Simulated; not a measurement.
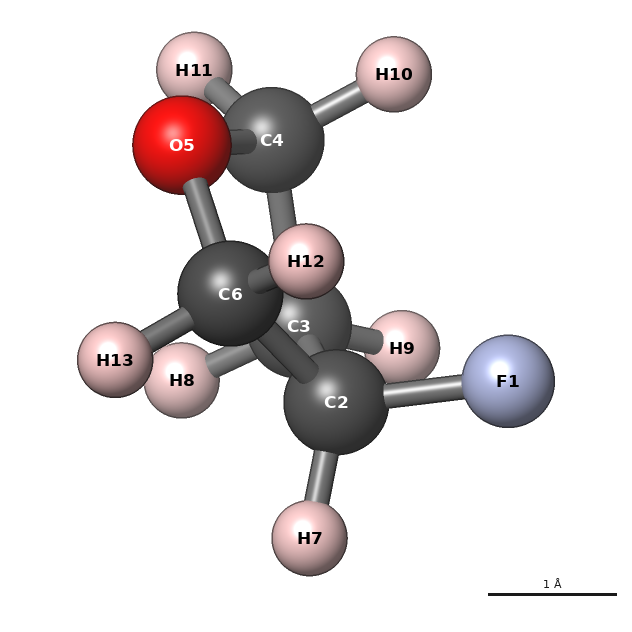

Atoms carry their numbers in the input. The computed structure is the end point of a PBE0-D4/def2-TZVP optimisation.

> How are the neighbours of atom 4 arranged?

C4 has 4 neighbours (C3 at 1.52, O5 at 1.42, H10 at 1.10, H11 at 1.09 Å); the arrangement is tetrahedral.

> What is the geometry at C6?

C6 has 4 neighbours (C2 at 1.52, O5 at 1.42, H12 at 1.10, H13 at 1.09 Å); the arrangement is tetrahedral.

> How are the neighbours of atom 3 arranged?

C3 has 4 neighbours (C2 at 1.51, C4 at 1.52, H8 at 1.09, H9 at 1.09 Å); the arrangement is tetrahedral.

> Describe the coordination of atom 5.

O5 has 2 neighbours (C4 at 1.42, C6 at 1.42 Å); the arrangement is bent.

> What is the dihedral angle C2–C3–C4–O5?

39° in size, that is gauche.

A run of the PBE0-D4/def2-TZVP relaxation behind this (13 atoms in its input) took 47 s of wall time on 4 threads of AMD EPYC 7R43. The host was shared, so the time is rough. The program was a development build.
